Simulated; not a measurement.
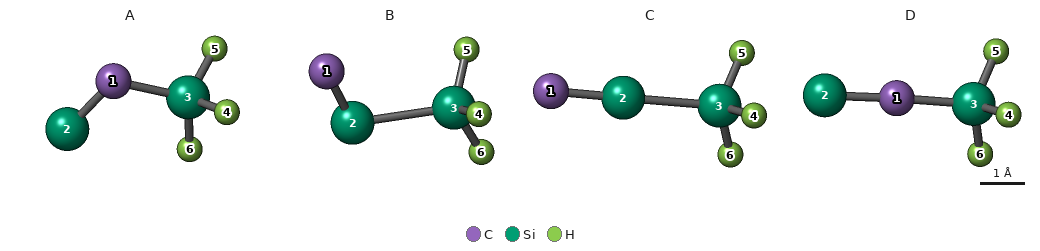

4 geometries from one relaxation of CH₃Si₂ (multiplicity 2), in shuffled order. Style: ball-and-stick. Shown from a free direction.

Method: UKS PBE0-D4/def2-TZVP. Settings: force threshold 0.005 eV/Å; at most 200 steps.

Q: Put them in the order of the run, from the start to the converged end.

A: C, B, A, D. They are steps 0, 11, 18, 30, at +64.8 kcal/mol, +55.4 kcal/mol, +10.2 kcal/mol relative to the last. The atom that moves furthest after the best rigid fit is C1 (2.04 Å). By element the largest moves are C 2.04 Å, Si 1.38 Å, H 0.24 Å. Some distances before and after: C1–Si3 4.009 → 1.826 Å, Si2–Si3 2.290 → 3.519 Å, C1–Si2 1.719 → 1.694 Å, Si3–H4 1.478 → 1.488 Å. New bonds form: C1–Si3 (4.01 → 1.83 Å). Bonds break: Si2–Si3 (2.29 → 3.52 Å). The energy falls by 64.8 kcal/mol in 27 accepted moves (30 points after the start). Largest force component: 0.83 eV/Å at the start, 0.0013 eV/Å at the end. The line search rejected the trial steps at points 3, 23, 29 of the run. The run took 5 min on 2 threads of Arm Neoverse V1 (shared host).
